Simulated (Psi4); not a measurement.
# Energy and gradient calculation of CH$_{4}$F$_{2}$Si

The run: energy and gradient calculation of CH$_{4}$F$_{2}$Si, multiplicity 3. Method and program: HF/cc-pVDZ, UHF (Psi4 1.11).

The run did not end well. The geometry is that of the parent species in another charge or spin state. The geometry comes from this level: PBE0-D4/def2-TZVP.

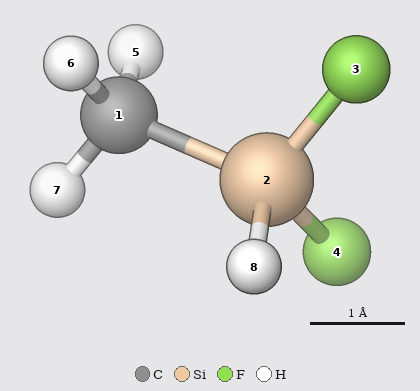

The input geometry (ball-and-stick view, seen at a tilt; atoms are numbered from 1 in the order of the input). Bond lengths as drawn: C–H 1.09 Å, C–Si 1.84 Å, F–Si 1.59 Å and H–Si 1.48 Å.

Input file (job.py):
```python
import psi4

psi4.set_memory('1600 MB')
psi4.set_num_threads(1)
psi4.set_output_file('run.log', False)

m = psi4.geometry("""
0 3
C     -0.387100     0.881700    -0.174700
Si     0.329300    -0.775200     0.180600
F      1.916300    -0.678300     0.226700
F     -0.035400    -1.783900    -0.994000
H     -0.013400     1.269000    -1.125400
H     -0.122700     1.591000     0.613300
H     -1.476800     0.824400    -0.231400
H     -0.118100    -1.385700     1.449000
units angstrom
symmetry c1
no_reorient
no_com
""")

psi4.set_options({
    'basis': 'cc-pVDZ',
    'reference': 'uhf',
    'puream': True,
    'e_convergence': 1e-09,
    'd_convergence': 1e-06,
    'scf_type': 'pk',
    'maxiter': 150,
    'level_shift': 0.3,
    'level_shift_cutoff': 1e-09,
})

e = psi4.gradient("scf")
print('gradient / Eh bohr^-1')
print(e.np.round(6))
```

Hardware: 1 thread of AMD EPYC (Zen 5), 32 GiB of memory available, shared host.

Run as:
```bash
python job.py
```

Output:
```
h
    h
    h

    -----------------------------------------------------------------------

    Memory:     1.5 GiB
    Threads:    1
                ecpint, einsums, f̶o̶r̶t̶e̶, gauxc, gcp, g̶d̶m̶a̶, geometric, g̶p̶u̶_̶d̶f̶c̶c̶,
                i̶n̶t̶e̶g̶r̶a̶t̶o̶r̶x̶x̶, i̶p̶i̶, libefp, m̶d̶i̶, m̶p̶2̶d̶, m̶r̶c̶c̶, ooo,
                o̶p̶e̶n̶f̶e̶r̶m̶i̶o̶n̶p̶s̶i̶4̶, pcmsolver, p̶s̶i̶4̶f̶o̶c̶k̶c̶i̶, p̶s̶i̶x̶a̶s̶,
                p̶y̶e̶i̶n̶s̶u̶m̶s̶, r̶e̶s̶p̶, s̶i̶m̶i̶n̶t̶, s̶n̶s̶m̶p̶2̶,
                v̶2̶r̶d̶m̶_̶c̶a̶s̶s̶c̶f̶

gradient() will perform analytic gradient computation.

   => Loading Basis Set <=

    Name: CC-PVDZ
    Role: ORBITAL
    Keyword: BASIS

         ---------------------------------------------------------
                                   SCF
                              UHF Reference
                        1 Threads,   1525 MiB Core
         ---------------------------------------------------------

  ==> Geometry <==

    Molecular point group: c1
    Full point group: C1

    Geometry (in Angstrom), charge = 0, multiplicity = 3:

       Center              X                  Y                   Z               Mass
    ------------   -----------------  -----------------  -----------------  -----------------
         C           -0.387100000000     0.881700000000    -0.174700000000    12.000000000000
         SI           0.329300000000    -0.775200000000     0.180600000000    27.976926534650
         F            1.916300000000    -0.678300000000     0.226700000000    18.998403162730
         F           -0.035400000000    -1.783900000000    -0.994000000000    18.998403162730
         H           -0.013400000000     1.269000000000    -1.125400000000     1.007825032230
         H           -0.122700000000     1.591000000000     0.613300000000     1.007825032230
         H           -1.476800000000     0.824400000000    -0.231400000000     1.007825032230
         H           -0.118100000000    -1.385700000000     1.449000000000     1.007825032230

  Running in c1 symmetry.

  Rotational constants: A =      0.22533  B =      0.12015  C =      0.08755 [cm^-1]
  Rotational constants: A =   6755.23959  B =   3601.97329  C =   2624.62918 [MHz]
  Nuclear repulsion =  183.047944540804394

  Charge       = 0
  Multiplicity = 3
  Electrons    = 42
  Nalpha       = 22
  Nbeta        = 20

  ==> Algorithm <==

  SCF Algorithm Type is PK.
  DIIS enabled.
  MOM disabled.
  Fractional occupation disabled.
  Guess Type is SAD.
  Energy threshold   = 1.00e-09
  Density threshold  = 1.00e-06
  Integral threshold = 1.00e-12

  ==> Primary Basis <==

  Basis Set: CC-PVDZ
    Blend: CC-PVDZ
    Number of shells: 38
    Number of basis functions: 80
    Number of Cartesian functions: 84
    Spherical Harmonics?: true
    Max angular momentum: 2

  ==> Integral Setup <==

  Using in-core PK algorithm.
   Calculation information:
      Number of atoms:                   8
      Number of AO shells:              38
      Number of primitives:            136
      Number of atomic orbitals:        84
      Number of basis functions:        80

      Integral cutoff                 1.00e-12
      Number of threads:                 1

  Performing in-core PK
  Using 10500840 doubles for integral storage.
  We computed 268441 shell quartets total.
  Whereas there are 274911 unique shell quartets.

  ==> DiskJK: Disk-Based J/K Matrices <==

    J tasked:                  Yes
    K tasked:                  Yes
    wK tasked:                  No
    Memory [MiB]:             1144
    Schwarz Cutoff:          1E-12

  Minimum eigenvalue in the overlap matrix is 1.3419810808E-02.
  Reciprocal condition number of the overlap matrix is 2.6605192019E-03.
    Using symmetric orthogonalization.

  ==> Pre-Iterations <==

  SCF Guess: Superposition of Atomic Densities via on-the-fly atomic UHF (no occupation information).

   -------------------------
    Irrep   Nso     Nmo
   -------------------------
     A         80      80
   -------------------------
    Total      80      80
   -------------------------

  ==> Iterations <==

                        Total Energy        Delta E     RMS |[F,P]|

   @UHF iter SAD:  -527.23355861973243   -5.27234e+02   0.00000e+00
   @UHF iter   1:  -527.66878577154205   -4.35227e-01   5.76461e-03 DIIS/ADIIS/SHIFT
   @UHF iter   2:  -527.76336364155247   -9.45779e-02   2.33511e-03 DIIS/ADIIS/SHIFT
   @UHF iter   3:  -527.77822326713408   -1.48596e-02   6.64619e-04 DIIS/ADIIS/SHIFT
   @UHF iter   4:  -527.78163587485415   -3.41261e-03   3.04413e-04 DIIS/ADIIS/SHIFT
   @UHF iter   5:  -527.78264867764767   -1.01280e-03   1.63751e-04 DIIS/ADIIS/SHIFT
   @UHF iter   6:  -527.78306992797047   -4.21250e-04   9.19286e-05 DIIS/SHIFT
   @UHF iter   7:  -527.78324847530382   -1.78547e-04   5.63804e-05 DIIS/SHIFT
   @UHF iter   8:  -527.78333160746240   -8.31322e-05   3.84443e-05 DIIS/SHIFT
   @UHF iter   9:  -527.78337502768363   -4.34202e-05   3.20334e-05 DIIS/SHIFT
[... 131 lines of further cycles ...]
   @UHF iter 141:  -527.78289993632791   -2.10346e-04   4.01939e-05 DIIS/SHIFT
   @UHF iter 142:  -527.78295934217272   -5.94058e-05   3.32965e-05 DIIS/SHIFT
   @UHF iter 143:  -527.78296801158444   -8.66941e-06   2.93821e-05 DIIS/SHIFT
   @UHF iter 144:  -527.78296068893007    7.32265e-06   3.41884e-05 DIIS/SHIFT
   @UHF iter 145:  -527.78300053028863   -3.98414e-05   2.83434e-05 DIIS/SHIFT
   @UHF iter 146:  -527.78297307646812    2.74538e-05   3.96196e-05 DIIS/SHIFT
   @UHF iter 147:  -527.78306902136558   -9.59449e-05   3.92063e-05 DIIS/SHIFT
   @UHF iter 148:  -527.78314355236478   -7.45310e-05   3.84777e-05 DIIS/SHIFT
   @UHF iter 149:  -527.78306220543129    8.13469e-05   5.35895e-05 DIIS/SHIFT
   @UHF iter 150:  -527.78305351053427    8.69490e-06   4.18218e-05 DIIS/SHIFT

PsiException: Could not converge SCF iterations in 150 iterations.

  Failed to converge.
```

Standard output:
```
psi4.driver.p4util.exceptions.SCFConvergenceError: Could not converge SCF iterations in 150 iterations.
```

What the run reported:

| quantity | value |
| --- | --- |
| outcome | not converged |
| wall time | 5.7 s |
| peak memory | 0.36 GiB |

The run did not converge: “psi4.driver.p4util.exceptions.SCFConvergenceError: Could not converge SCF iterations in 150 iterations.” Its last values are not results. Further notes kept with the run: occupations held by overlap or a lasting level shift; may not be the lowest state.
